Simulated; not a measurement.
# States across FeCo/AlN/Ag

The density of states of FeCo/AlN/Ag, layer by layer along the current (PBE). Dotted lines bound the barrier, the dashed one is the Fermi level; the scale's end colour stands for higher values too. The parts are FeCo B2 (001), AlN rock salt (001) and Ag fcc (001). To fit on one net, parts of the stack are strained in the plane by up to 2.6 %. The stack stands between vacuum, so its outermost layers are free surfaces.

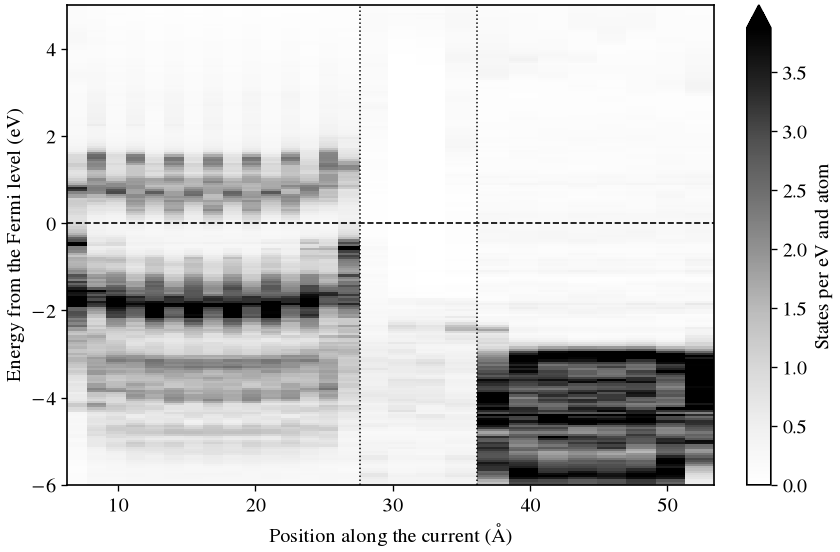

Within 0.15 eV of the Fermi level the layers inside the left electrode have 0.29 to 0.68 (Fe) and about 0.35 (Co) states per eV and atom and those inside the right one about 0.22; the barrier's first layer has 0.059 (Al/N), its last one 0.074 (Al/N), and those between them about 0.012. States of a metal reach a little way into an insulator beside it; here few of them are left in the middle.

Unless a measurement is named, the values are calculated.

Cost of the run (SCF, transmission and DOS, PBE, spin-polarised, Al4Fe7Co8Ag8N4, 31 atoms, k-mesh 10×10×1, cutoff 420 eV): 14 min of wall time on 4 threads of Arm Neoverse V1, shared host.
